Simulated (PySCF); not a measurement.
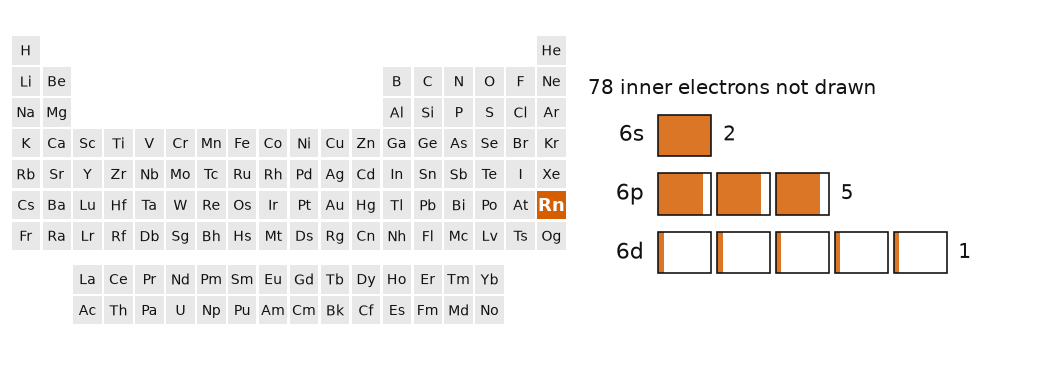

Left, the place of radon in the periodic table; right, the outer shells of the nominal configuration: a box for each of the 2l + 1 orbitals, shaded by the share of the shell that is filled, with the electron count at the right.

# Atomic calculation for Rn

Rn, configuration 1s2 2s2 2p6 3s2 3p6 3d10 4s2 4p6 4d10 4f14 5s2 5p6 5d10 6s2 6p5 6d1, multiplicity 3. Computed at this level: unrestricted r2SCAN0, def2-QZVPPD with ECP60, scalar-relativistic core potential (PySCF).

**Input file**
```python
from pyscf import gto, scf, dft, mp, cc
mol = gto.M(atom="Rn 0 0 0", charge=0, spin=2, symmetry="D2h",
            basis="def2-QZVPPD",
            ecp="def2-QZVPPD")
mf = dft.UKS(mol, xc="HYB_MGGA_XC_R2SCAN0")
mf.irrep_nelec = {'Ag': (5, 4), 'B1g': (1, 1), 'B2g': (1, 1), 'B3g': (1, 1), 'B1u': (2, 1), 'B2u': (2, 2), 'B3u': (2, 2)}
mf.kernel()
```

The script is an equivalent of what the driver set up; the driver started from orbitals of its own, so the log can be shorter than this script's would be, and it computed the properties (radii, ⟨L²⟩, response) afterwards. It held the occupations shell by shell, which the script's counts by irreducible representation don't always enforce.

Hardware: 1 CPU thread, shared host.

**Log (extracts)**
```
damping factor = 0
level_shift factor = 0
DIIS = <class 'pyscf.scf.diis.CDIIS'>
diis_start_cycle = 1
diis_space = 10
diis_damp = 0
SCF conv_tol = 1e-09
SCF conv_tol_grad = None
number electrons alpha = 14  beta = 12
XC functionals = HYB_MGGA_XC_R2SCAN0
    M. Bursch, H. Neugebauer, S. Ehlert, and S. Grimme.,  J. Chem. Phys. 156, 134105 (2022)
cycle= 1 E= -288.423256897161  delta_E= -0.014  |g|= 0.0336  |ddm|=  1.6
cycle= 2 E= -288.430253298768  delta_E= -0.007  |g|= 0.0471  |ddm|= 1.99
cycle= 3 E= -288.415658721141  delta_E= 0.0146  |g|= 0.00671  |ddm|= 1.17
cycle= 4 E= -288.41576471061  delta_E= -0.000106  |g|= 0.00409  |ddm|= 0.0355
cycle= 5 E= -288.415657701998  delta_E= 0.000107  |g|= 0.00213  |ddm|= 0.199
cycle= 6 E= -288.415631742635  delta_E= 2.6e-05  |g|= 0.000458  |ddm|= 0.0487
cycle= 7 E= -288.415630895176  delta_E= 8.47e-07  |g|= 5.28e-05  |ddm|= 0.00965
cycle= 8 E= -288.415630907603  delta_E= -1.24e-08  |g|= 3.85e-05  |ddm|= 0.00071
cycle= 9 E= -288.415630895536  delta_E= 1.21e-08  |g|= 4.65e-06  |ddm|= 0.00164
cycle= 10 E= -288.41563089553  delta_E= 5.91e-12  |g|= 1.26e-06  |ddm|= 8.3e-05
converged SCF energy = -288.41563089553  <S^2> = 2.0034654  2S+1 = 3.0023094
```

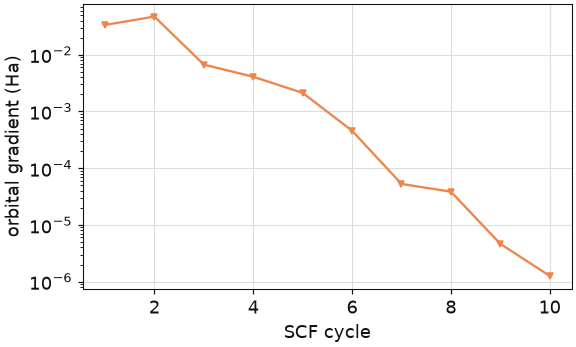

Convergence: orbital gradient against the SCF cycle. The residual falls almost steadily, with no more than small rises or pauses. It goes from 0.034 to 1.3×10⁻⁶ in 10 steps.

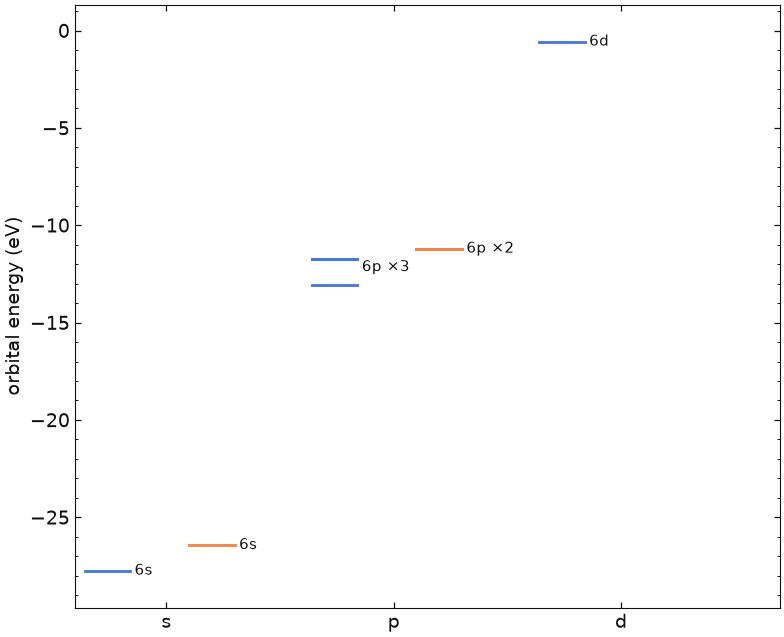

Orbital energies of the mean field, from the top down to −27.7 eV, by angular momentum, α spin at the left of each column and β at the right; ×n counts the orbitals under one label. Empty levels that the record names by l alone aren't drawn. The highest filled orbital is 6d α at −0.569 eV, the lowest empty one p β at −8.12 eV.

**Results in brief**

```tsv
quantity	value
outcome	converged
total energy (valence electrons, under a core potential)	−288.415631 hartree
⟨S²⟩	2.003
⟨L²⟩	7.96
SCF iterations	10
CPU time	4 s (integrals apart)
```

**Remarks**

The driver held the occupations shell by shell, and empty s levels lie below the filled 6d. The script shown fixes the counts by irreducible representation only, so by itself it can fall to another configuration. This is not the ground configuration of the species. ⟨L²⟩ departs from that of the intended term, so the determinant mixes terms.
